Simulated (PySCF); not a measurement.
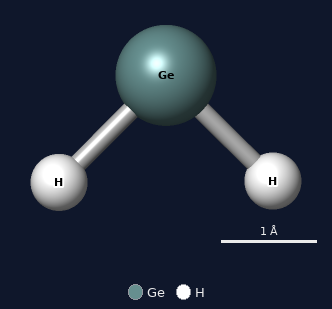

Fig. 1: The input geometry (ball-and-stick view, seen on its broad side). Sticks mark near contacts. Bond lengths as drawn: Ge–H 1.59 Å.

## Single-point calculation, with input and output: GeH2 (charge +1)

- system: GeH2, charge +1, multiplicity 2
- method: B3LYP/6-31G*, UKS (PySCF 2.14.0)

The geometry was optimised with PBE0-D4/def2-TZVP.

Input file (input.py):
```python
from pyscf import gto, dft

molecule = gto.M(
    atom='Ge -0.575703 0.407598 -0.239723; H 0.805275 0.767747 0.471101; H -0.202106 -1.142291 -0.220430',
    charge=1,
    spin=1,
    basis='6-31g*',
    verbose=3,
    max_memory=1860,
)

mf = dft.UKS(molecule, xc='b3lyp')
mf.conv_tol = 1e-10
mf.grids.level = 5
mf.kernel()
if not mf.converged:
    mf = mf.newton().run(mf.mo_coeff, mf.mo_occ)

e_tot = mf.e_tot
print(f'total energy: {e_tot:.8f} hartree')
```

Run on 1 thread of AMD EPYC (Zen 3), 64 GiB of memory available, shared host.

Launch command:
```bash
OMP_NUM_THREADS=1 python input.py
```

Log:
```
WARN: HOMO -0.239203204926711 >= LUMO -0.239203204926717

converged SCF energy = -2077.5590263839  <S^2> = 0.7539257  2S+1 = 2.0039219
total energy: -2077.55902638 hartree
```

Summary:

- outcome: converged
- total energy: −2077.559026 hartree
- basis functions: 36
- ⟨S²⟩: 0.754
- wall time: 4.8 s
- peak memory: 0.23 GiB

Also noted for this run: dipole of an ion depends on the origin.
